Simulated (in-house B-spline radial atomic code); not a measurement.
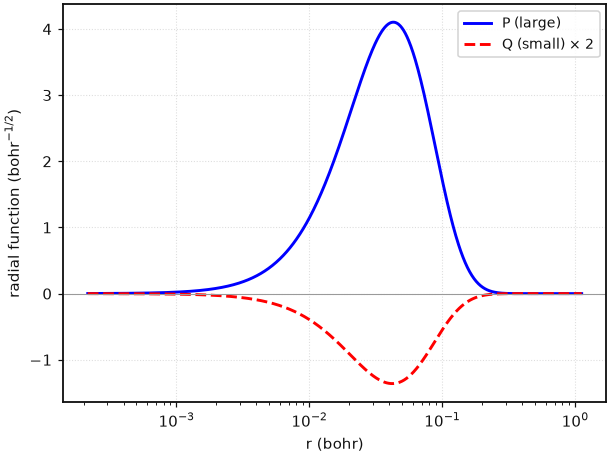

The neptunium ion Np⁴⁶⁺ in the configuration [He] 2s2 2p5 3s2 3p6 3d10 4s2 4p6 4d10 4f2 (2p1/2: 1, 2p3/2: 4, 4f5/2: 0.8571, 4f7/2: 1.1429). Level of theory: Dirac-Hartree-Fock, average of configuration, Fermi nucleus, basis-set limit. Computed with an in-house B-spline radial code.

```
Z = 93
electrons = 47.0
configuration = 1s2 2s2 2p-1 2p+4 3s2 3p6 3d10 4s2 4p6 4d10 4f2
hamiltonian = dirac
method = hf
spin_polarised = False
nucleus = fermi
rms_radius = 5.743554869145866
mass_number = 237
atomic_mass = 237.04817164
speed_of_light = 137.035999084
```

The plot shows the large and small radial components of one occupied spinor.

> Which spinor (n, l, j) is it?

It is 2p3/2. The spinor has κ = −2: the large component has l = 1 and 0 radial nodes, the small one has l = 2. The small component carries 2.6 % of the norm; ⟨r⟩ = 0.0550 bohr and the eigenvalue is −20.14 keV. The nodes of P give n − l − 1 and its extent picks the shell; Q has as many nodes as P for κ < 0 and one more for κ > 0.

The calculation behind this took 1.2 s (wall time) on one thread (processor not recorded).
